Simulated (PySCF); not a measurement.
# H2O: NMR shieldings

Aim: compute the NMR shieldings of H2O (`O`).

Computed with PySCF 2.14.0 and routines of our own; the level stands in each step. Atoms count from 0.

## 1. The system as given

3 atoms, charge 0, multiplicity 1; geometry from: GFN2-xTB.

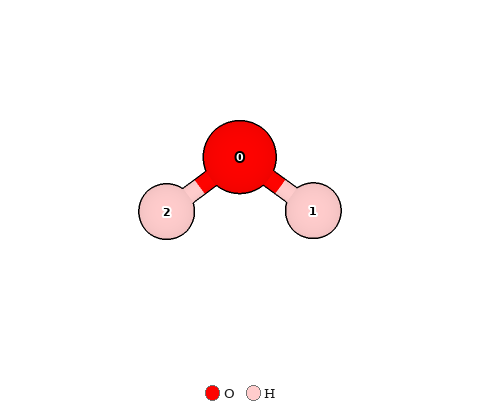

The starting geometry (oxygen red, hydrogen pink).

## 2. NMR shieldings: PBE/pcSseg-1, spin–orbit

Job settings and geometry (Å):

```
{"job": {"xc": "PBE", "basis": {"default": "pcSseg-1"}, "rel": "so", "kind": "hnmr"}, "charge": 0, "multiplicity": 1}
O      0.004291     0.378521    -0.002555
H     -0.768585    -0.189524    -0.011120
H      0.775774    -0.191535     0.001121
```

Method: PBE/pcSseg-1 GIAO NMR shielding, X2C with spin-orbit coupling, screened-nuclear two-electron part, Gaussian nuclei, gas phase.

On the command line:

```sh
$ OMP_NUM_THREADS=1 python heavy_run.py task.json out
```

This one command runs all jobs of the session in turn.

Log:

```text
spin-free SCF
coarse grid: 2328 points
cycle   1  E = -76.2608598888  dE =  6.534e-02  |g| = 7.801e-01  |ddm| = 1.225e+00
cycle   2  E = -76.0349598365  dE =  2.259e-01  |g| = 1.344e+00  |ddm| = 1.138e+00
cycle   3  E = -76.3652808528  dE = -3.303e-01  |g| = 4.139e-02  |ddm| = 7.946e-01
cycle   4  E = -76.3656088151  dE = -3.280e-04  |g| = 6.802e-03  |ddm| = 2.441e-02
cycle   5  E = -76.3656159121  dE = -7.097e-06  |g| = 8.603e-04  |ddm| = 3.199e-03
final grid: 21952 points
cycle   6  E = -76.3852231415  dE = -1.025e-05  |g| = 4.916e-03  |ddm| = 8.333e-03
cycle   7  E = -76.3852162598  dE =  6.882e-06  |g| = 8.062e-03  |ddm| = 6.041e-03
cycle   8  E = -76.3852267340  dE = -1.047e-05  |g| = 3.614e-04  |ddm| = 3.965e-03
cycle   9  E = -76.3852267589  dE = -2.488e-08  |g| = 8.385e-06  |ddm| = 2.084e-04
cycle  10  E = -76.3852267589  dE = -1.228e-11  |g| = 1.701e-06  |ddm| = 5.608e-06
converged SCF energy = -76.3852267589
two-component SCF
cycle   1  E = -76.3852260046  dE = -7.639e+01  |FDS-SDF| = 4.161e-03
cycle   2  E = -76.3852288902  dE = -2.886e-06  |FDS-SDF| = 2.512e-06
cycle   3  E = -76.3852288902  dE =  1.762e-12  |FDS-SDF| = 3.781e-06
converged, E = -76.3852288902

Field gradients (au) and densities at the nuclei (bohr^-3)
atom        Vxx        Vyy        Vzz        centre      nuclear mean
  0 O      0.1478     1.8160    -1.9637        282.000        282.000
  1 H     -0.2124    -0.2811     0.4935          0.366          0.366
  2 H     -0.2123    -0.2810     0.4933          0.366          0.366

Core orbital energies (eV)
atom   shell        mean    spread

Shielding tensors (ppm)
atom      isotropic    diamagn.    paramagn.     s11        s22        s33       span
  0 O       336.78      383.12      -46.34     311.85     344.76     353.74      41.89
  1 H        31.21       30.93        0.28      24.14      25.71      43.78      19.64
  2 H        31.21       30.93        0.28      24.14      25.71      43.78      19.64
```

It took 0.76 s on 1 thread of Arm Neoverse V1, shared host; peak memory 0.24 GiB.

From this job:

```
                       quantity      value
energy from spin-orbit coupling  0.0000 Eh
```

## 3. NMR shieldings: PBE/pcSseg-1, spin-free

Job settings and geometry (Å):

```
{"job": {"xc": "PBE", "basis": {"default": "pcSseg-1"}, "rel": "sf", "kind": "hnmr"}, "charge": 0, "multiplicity": 1}
O      0.004291     0.378521    -0.002555
H     -0.768585    -0.189524    -0.011120
H      0.775774    -0.191535     0.001121
```

Method: PBE/pcSseg-1 GIAO NMR shielding, spin-free X2C, Gaussian nuclei, gas phase.

Log:

```text
spin-free SCF
coarse grid: 2328 points
cycle   1  E = -76.2608598888  dE =  6.534e-02  |g| = 7.801e-01  |ddm| = 1.225e+00
cycle   2  E = -76.0349598365  dE =  2.259e-01  |g| = 1.344e+00  |ddm| = 1.138e+00
cycle   3  E = -76.3652808528  dE = -3.303e-01  |g| = 4.139e-02  |ddm| = 7.946e-01
cycle   4  E = -76.3656088151  dE = -3.280e-04  |g| = 6.802e-03  |ddm| = 2.441e-02
cycle   5  E = -76.3656159121  dE = -7.097e-06  |g| = 8.603e-04  |ddm| = 3.199e-03
final grid: 21952 points
cycle   6  E = -76.3852231415  dE = -1.025e-05  |g| = 4.916e-03  |ddm| = 8.333e-03
cycle   7  E = -76.3852162598  dE =  6.882e-06  |g| = 8.062e-03  |ddm| = 6.041e-03
cycle   8  E = -76.3852267340  dE = -1.047e-05  |g| = 3.614e-04  |ddm| = 3.965e-03
cycle   9  E = -76.3852267589  dE = -2.488e-08  |g| = 8.385e-06  |ddm| = 2.084e-04
cycle  10  E = -76.3852267589  dE = -1.228e-11  |g| = 1.701e-06  |ddm| = 5.608e-06
converged SCF energy = -76.3852267589
check of the scalar solution
cycle   1  E = -76.3852267589  dE = -7.639e+01  |FDS-SDF| = 1.701e-06
cycle   2  E = -76.3852267589  dE = -2.274e-13  |FDS-SDF| = 1.250e-06
converged, E = -76.3852267589

Field gradients (au) and densities at the nuclei (bohr^-3)
atom        Vxx        Vyy        Vzz        centre      nuclear mean
  0 O      0.1478     1.8160    -1.9637        282.000        282.000
  1 H     -0.2124    -0.2811     0.4935          0.366          0.366
  2 H     -0.2123    -0.2810     0.4933          0.366          0.366

Core orbital energies (eV)
atom   shell        mean    spread

Shielding tensors (ppm)
atom      isotropic    diamagn.    paramagn.     s11        s22        s33       span
  0 O       335.66      382.72      -47.05     310.27     344.09     352.63      42.37
  1 H        31.15       30.94        0.22      24.07      25.60      43.78      19.71
  2 H        31.15       30.93        0.22      24.07      25.60      43.78      19.71
```

It took 0.43 s on 1 thread of Arm Neoverse V1, shared host; peak memory 0.25 GiB.

## 4. NMR shieldings: PBE/pcSseg-1 in water, spin–orbit

Job settings and geometry (Å):

```
{"job": {"xc": "PBE", "basis": {"default": "pcSseg-1"}, "rel": "so", "solvent": "water", "kind": "hnmr"}, "charge": 0, "multiplicity": 1}
O      0.004291     0.378521    -0.002555
H     -0.768585    -0.189524    -0.011120
H      0.775774    -0.191535     0.001121
```

With the program's defaults for keys left out, this is: PBE/pcSseg-1 GIAO NMR shielding, X2C with spin-orbit coupling, screened-nuclear two-electron part, Gaussian nuclei, IEF-PCM water.

Log:

```text
spin-free SCF
coarse grid: 2328 points
cycle   1  E = -76.2778015393  dE =  4.854e-02  |g| = 7.618e-01  |ddm| = 1.225e+00
cycle   2  E = -76.0910162997  dE =  1.868e-01  |g| = 1.269e+00  |ddm| = 9.970e-01
cycle   3  E = -76.3750784870  dE = -2.841e-01  |g| = 3.349e-02  |ddm| = 6.656e-01
cycle   4  E = -76.3752816968  dE = -2.032e-04  |g| = 4.834e-03  |ddm| = 1.732e-02
cycle   5  E = -76.3752853399  dE = -3.643e-06  |g| = 5.737e-04  |ddm| = 2.270e-03
final grid: 21952 points
cycle   6  E = -76.3948067257  dE = -1.111e-05  |g| = 4.447e-03  |ddm| = 8.351e-03
cycle   7  E = -76.3948015116  dE =  5.214e-06  |g| = 7.142e-03  |ddm| = 5.297e-03
cycle   8  E = -76.3948096539  dE = -8.142e-06  |g| = 2.922e-04  |ddm| = 3.361e-03
cycle   9  E = -76.3948096683  dE = -1.442e-08  |g| = 1.974e-05  |ddm| = 1.343e-04
cycle  10  E = -76.3948096684  dE = -6.921e-11  |g| = 8.890e-07  |ddm| = 1.024e-05
converged SCF energy = -76.3948096684
two-component SCF
cycle   1  E = -76.3948089107  dE = -7.639e+01  |FDS-SDF| = 4.169e-03
cycle   2  E = -76.3948117488  dE = -2.838e-06  |FDS-SDF| = 7.746e-07
cycle   3  E = -76.3948117488  dE =  0.000e+00  |FDS-SDF| = 4.979e-07
converged, E = -76.3948117488

Field gradients (au) and densities at the nuclei (bohr^-3)
atom        Vxx        Vyy        Vzz        centre      nuclear mean
  0 O      0.0977     1.7359    -1.8336        281.893        281.892
  1 H     -0.2090    -0.2762     0.4852          0.358          0.358
  2 H     -0.2089    -0.2761     0.4850          0.358          0.358

Core orbital energies (eV)
atom   shell        mean    spread

Shielding tensors (ppm)
atom      isotropic    diamagn.    paramagn.     s11        s22        s33       span
  0 O       345.17      385.01      -39.84     316.28     351.32     367.91      51.62
  1 H        30.34       30.56       -0.22      23.12      24.14      43.75      20.64
  2 H        30.34       30.55       -0.21      23.12      24.14      43.75      20.63
```

Wall time 0.69 s (1 thread of Arm Neoverse V1, shared host); peak memory 0.25 GiB.

From this job:

```
                       quantity      value
energy from spin-orbit coupling  0.0000 Eh
```

## 5. NMR shieldings: PBE/pcSseg-1 in water, spin-free

Job settings and geometry (Å):

```
{"job": {"xc": "PBE", "basis": {"default": "pcSseg-1"}, "rel": "sf", "solvent": "water", "kind": "hnmr"}, "charge": 0, "multiplicity": 1}
O      0.004291     0.378521    -0.002555
H     -0.768585    -0.189524    -0.011120
H      0.775774    -0.191535     0.001121
```

Method: PBE/pcSseg-1 GIAO NMR shielding, spin-free X2C, Gaussian nuclei, IEF-PCM water.

Log:

```text
spin-free SCF
coarse grid: 2328 points
cycle   1  E = -76.2778015393  dE =  4.854e-02  |g| = 7.618e-01  |ddm| = 1.225e+00
cycle   2  E = -76.0910162997  dE =  1.868e-01  |g| = 1.269e+00  |ddm| = 9.970e-01
cycle   3  E = -76.3750784870  dE = -2.841e-01  |g| = 3.349e-02  |ddm| = 6.656e-01
cycle   4  E = -76.3752816968  dE = -2.032e-04  |g| = 4.834e-03  |ddm| = 1.732e-02
cycle   5  E = -76.3752853399  dE = -3.643e-06  |g| = 5.737e-04  |ddm| = 2.270e-03
final grid: 21952 points
cycle   6  E = -76.3948067257  dE = -1.111e-05  |g| = 4.447e-03  |ddm| = 8.351e-03
cycle   7  E = -76.3948015116  dE =  5.214e-06  |g| = 7.142e-03  |ddm| = 5.297e-03
cycle   8  E = -76.3948096539  dE = -8.142e-06  |g| = 2.922e-04  |ddm| = 3.361e-03
cycle   9  E = -76.3948096683  dE = -1.442e-08  |g| = 1.974e-05  |ddm| = 1.343e-04
cycle  10  E = -76.3948096684  dE = -6.921e-11  |g| = 8.890e-07  |ddm| = 1.024e-05
converged SCF energy = -76.3948096684
check of the scalar solution
cycle   1  E = -76.3948096684  dE = -7.639e+01  |FDS-SDF| = 8.890e-07
cycle   2  E = -76.3948096684  dE = -1.563e-13  |FDS-SDF| = 1.067e-06
converged, E = -76.3948096684

Field gradients (au) and densities at the nuclei (bohr^-3)
atom        Vxx        Vyy        Vzz        centre      nuclear mean
  0 O      0.0977     1.7359    -1.8336        281.893        281.892
  1 H     -0.2090    -0.2762     0.4852          0.358          0.358
  2 H     -0.2089    -0.2761     0.4850          0.358          0.358

Core orbital energies (eV)
atom   shell        mean    spread

Shielding tensors (ppm)
atom      isotropic    diamagn.    paramagn.     s11        s22        s33       span
  0 O       344.13      384.61      -40.48     314.84     350.61     366.94      52.10
  1 H        30.28       30.56       -0.27      23.05      24.04      43.76      20.71
  2 H        30.28       30.55       -0.27      23.05      24.04      43.75      20.70
```

Wall time 0.45 s (1 thread of Arm Neoverse V1, shared host); peak memory 0.25 GiB.

## 6. NMR shieldings: PBE/pcSseg-1 in dichloromethane, spin–orbit

Job settings and geometry (Å):

```
{"job": {"xc": "PBE", "basis": {"default": "pcSseg-1"}, "rel": "so", "solvent": "dichloromethane", "kind": "hnmr"}, "charge": 0, "multiplicity": 1}
O      0.004291     0.378521    -0.002555
H     -0.768585    -0.189524    -0.011120
H      0.775774    -0.191535     0.001121
```

Level: PBE/pcSseg-1 GIAO NMR shielding, X2C with spin-orbit coupling, screened-nuclear two-electron part, Gaussian nuclei, IEF-PCM dichloromethane.

Log:

```text
spin-free SCF
coarse grid: 2328 points
cycle   1  E = -76.2754395882  dE =  5.089e-02  |g| = 7.641e-01  |ddm| = 1.225e+00
cycle   2  E = -76.0845246641  dE =  1.909e-01  |g| = 1.277e+00  |ddm| = 1.012e+00
cycle   3  E = -76.3736053142  dE = -2.891e-01  |g| = 3.442e-02  |ddm| = 6.788e-01
cycle   4  E = -76.3738210089  dE = -2.157e-04  |g| = 5.066e-03  |ddm| = 1.807e-02
cycle   5  E = -76.3738250046  dE = -3.996e-06  |g| = 6.034e-04  |ddm| = 2.377e-03
final grid: 21952 points
cycle   6  E = -76.3933594737  dE = -1.103e-05  |g| = 4.493e-03  |ddm| = 8.353e-03
cycle   7  E = -76.3933541075  dE =  5.366e-06  |g| = 7.231e-03  |ddm| = 5.371e-03
cycle   8  E = -76.3933624631  dE = -8.356e-06  |g| = 3.009e-04  |ddm| = 3.422e-03
cycle   9  E = -76.3933624787  dE = -1.552e-08  |g| = 1.872e-05  |ddm| = 1.418e-04
cycle  10  E = -76.3933624787  dE = -6.250e-11  |g| = 9.276e-07  |ddm| = 9.847e-06
converged SCF energy = -76.3933624787
two-component SCF
cycle   1  E = -76.3933617215  dE = -7.639e+01  |FDS-SDF| = 4.167e-03
cycle   2  E = -76.3933645662  dE = -2.845e-06  |FDS-SDF| = 8.499e-07
cycle   3  E = -76.3933645662  dE =  8.527e-14  |FDS-SDF| = 6.438e-07
converged, E = -76.3933645662

Field gradients (au) and densities at the nuclei (bohr^-3)
atom        Vxx        Vyy        Vzz        centre      nuclear mean
  0 O      0.1045     1.7482    -1.8527        281.908        281.908
  1 H     -0.2095    -0.2769     0.4864          0.359          0.359
  2 H     -0.2094    -0.2768     0.4863          0.359          0.359

Core orbital energies (eV)
atom   shell        mean    spread

Shielding tensors (ppm)
atom      isotropic    diamagn.    paramagn.     s11        s22        s33       span
  0 O       344.07      384.73      -40.66     315.68     350.43     366.10      50.42
  1 H        30.47       30.61       -0.14      23.27      24.37      43.76      20.49
  2 H        30.47       30.61       -0.14      23.27      24.37      43.76      20.49
```

It took 0.69 s on 1 thread of Arm Neoverse V1, shared host; peak memory 0.25 GiB.

In short:

```
                       quantity      value
energy from spin-orbit coupling  0.0000 Eh
```

## 7. NMR shieldings: PBE/pcSseg-1 in dichloromethane, spin-free

Job settings and geometry (Å):

```
{"job": {"xc": "PBE", "basis": {"default": "pcSseg-1"}, "rel": "sf", "solvent": "dichloromethane", "kind": "hnmr"}, "charge": 0, "multiplicity": 1}
O      0.004291     0.378521    -0.002555
H     -0.768585    -0.189524    -0.011120
H      0.775774    -0.191535     0.001121
```

Level: PBE/pcSseg-1 GIAO NMR shielding, spin-free X2C, Gaussian nuclei, IEF-PCM dichloromethane.

Log:

```text
spin-free SCF
coarse grid: 2328 points
cycle   1  E = -76.2754395882  dE =  5.089e-02  |g| = 7.641e-01  |ddm| = 1.225e+00
cycle   2  E = -76.0845246641  dE =  1.909e-01  |g| = 1.277e+00  |ddm| = 1.012e+00
cycle   3  E = -76.3736053142  dE = -2.891e-01  |g| = 3.442e-02  |ddm| = 6.788e-01
cycle   4  E = -76.3738210089  dE = -2.157e-04  |g| = 5.066e-03  |ddm| = 1.807e-02
cycle   5  E = -76.3738250046  dE = -3.996e-06  |g| = 6.034e-04  |ddm| = 2.377e-03
final grid: 21952 points
cycle   6  E = -76.3933594737  dE = -1.103e-05  |g| = 4.493e-03  |ddm| = 8.353e-03
cycle   7  E = -76.3933541075  dE =  5.366e-06  |g| = 7.231e-03  |ddm| = 5.371e-03
cycle   8  E = -76.3933624631  dE = -8.356e-06  |g| = 3.009e-04  |ddm| = 3.422e-03
cycle   9  E = -76.3933624787  dE = -1.552e-08  |g| = 1.872e-05  |ddm| = 1.418e-04
cycle  10  E = -76.3933624787  dE = -6.250e-11  |g| = 9.276e-07  |ddm| = 9.847e-06
converged SCF energy = -76.3933624787
check of the scalar solution
cycle   1  E = -76.3933624787  dE = -7.639e+01  |FDS-SDF| = 9.276e-07
cycle   2  E = -76.3933624787  dE =  2.842e-14  |FDS-SDF| = 9.801e-07
converged, E = -76.3933624787

Field gradients (au) and densities at the nuclei (bohr^-3)
atom        Vxx        Vyy        Vzz        centre      nuclear mean
  0 O      0.1045     1.7482    -1.8527        281.908        281.908
  1 H     -0.2095    -0.2769     0.4864          0.359          0.359
  2 H     -0.2094    -0.2768     0.4863          0.359          0.359

Core orbital energies (eV)
atom   shell        mean    spread

Shielding tensors (ppm)
atom      isotropic    diamagn.    paramagn.     s11        s22        s33       span
  0 O       343.02      384.33      -41.31     314.22     349.73     365.11      50.89
  1 H        30.41       30.62       -0.20      23.20      24.27      43.76      20.56
  2 H        30.41       30.61       -0.20      23.20      24.27      43.76      20.56
```

Wall time 0.45 s (1 thread of Arm Neoverse V1, shared host); peak memory 0.25 GiB.

## 8. Shieldings side by side

```
                                                run     O0    H1    H2    time
                   step 2, PBE/pcSseg-1, spin–orbit  336.8  31.2  31.2  0.76 s
                    step 3, PBE/pcSseg-1, spin-free  335.7  31.2  31.1  0.43 s
          step 4, PBE/pcSseg-1 in water, spin–orbit  345.2  30.3  30.3  0.69 s
           step 5, PBE/pcSseg-1 in water, spin-free  344.1  30.3  30.3  0.45 s
step 6, PBE/pcSseg-1 in dichloromethane, spin–orbit  344.1  30.5  30.5  0.69 s
 step 7, PBE/pcSseg-1 in dichloromethane, spin-free  343.0  30.4  30.4  0.45 s
```

## 9. What came out

```
                                                                             quantity                           value
                   energy from spin-orbit coupling (step 2, PBE/pcSseg-1, spin–orbit)                       0.0000 Eh
                                        shieldings (step 2, PBE/pcSseg-1, spin–orbit)  O0 336.8, H1 31.2, H2 31.2 ppm
                                         shieldings (step 3, PBE/pcSseg-1, spin-free)  O0 335.7, H1 31.2, H2 31.1 ppm
          energy from spin-orbit coupling (step 4, PBE/pcSseg-1 in water, spin–orbit)                       0.0000 Eh
                               shieldings (step 4, PBE/pcSseg-1 in water, spin–orbit)  O0 345.2, H1 30.3, H2 30.3 ppm
                                shieldings (step 5, PBE/pcSseg-1 in water, spin-free)  O0 344.1, H1 30.3, H2 30.3 ppm
energy from spin-orbit coupling (step 6, PBE/pcSseg-1 in dichloromethane, spin–orbit)                       0.0000 Eh
                     shieldings (step 6, PBE/pcSseg-1 in dichloromethane, spin–orbit)  O0 344.1, H1 30.5, H2 30.5 ppm
                      shieldings (step 7, PBE/pcSseg-1 in dichloromethane, spin-free)  O0 343.0, H1 30.4, H2 30.4 ppm
```

What this shows: In step 2, O0 has the widest tensor, 42 ppm. O0 moves most between the runs, by 10 ppm; the labels say what changes from run to run.
